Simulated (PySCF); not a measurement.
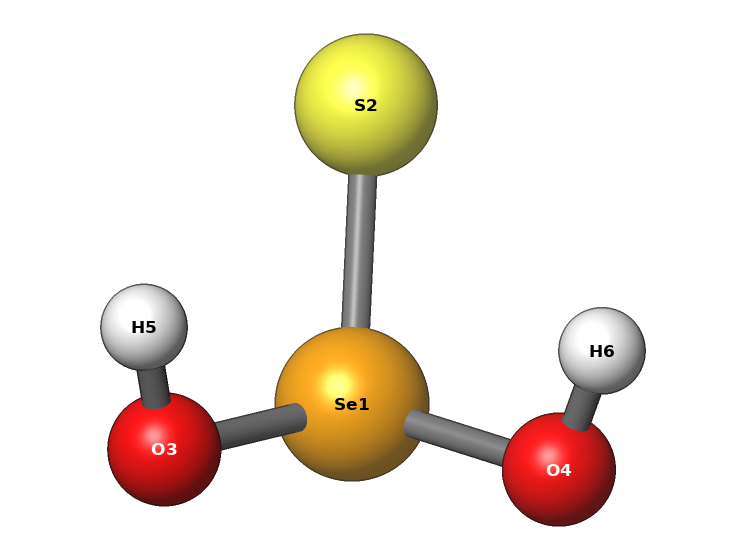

Atoms carry their numbers in the input. Computed geometry: PBE0/def2-SVP optimisation.

Estimate the angles S2–Se1–O3, O3–Se1–O4, Se1–O3–H5.

```
    angle  degrees
S2–Se1–O3    104.1
O3–Se1–O4     99.2
Se1–O3–H5    106.4
```

The calculation behind this (6 atoms in its input) took 36 s on 4 threads (processor not recorded).
